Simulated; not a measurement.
```sh
dft run in.yaml --threads 2 --pin off --events-out ev --progress --plain --max-ram 4352MiB
```

```yaml
crystal:
  periodic: [false, false, false]
  atoms:
    - {symbol: Li, position_ang: [-1.741580, -2.088182, 1.274044]}
    - {symbol: O, position_ang: [-0.599663, -1.200721, 0.492421]}
    - {symbol: Si, position_ang: [0.345462, -0.141269, -0.190750]}
    - {symbol: C, position_ang: [0.603649, 1.454784, -0.523148]}
    - {symbol: H, position_ang: [1.392132, 1.975388, -1.052566]}
basis:
  gaussian: {orbitals: def2-TZVPP}
hamiltonian: {xc: pbe0, dispersion: d4}
output: {orbitals: {seedname: orbitals}}
```

What structure does this define?

It has 5 atoms: 1 carbon, 1 hydrogen, 1 lithium, 1 oxygen and 1 silicon (CHLiOSi). This geometry has Cs symmetry. All atoms lie on one plane. Coordination, clear cases only: 1 Si bent; 1 C bent.

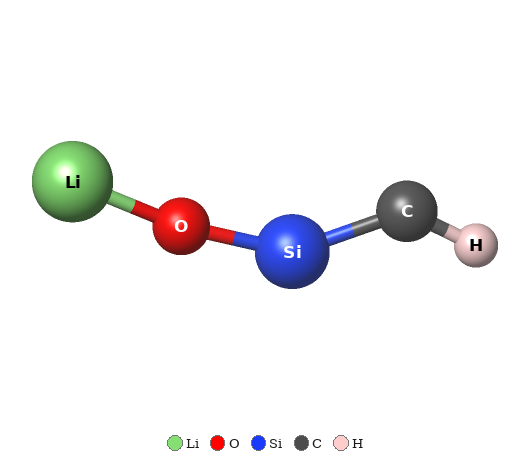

Cost: the PBE0-D4/def2-TZVPP run behind this (5 atoms in its input) took 1.8 s of wall time on 2 threads of Arm Neoverse V1. The host was shared, and the program was a development build.
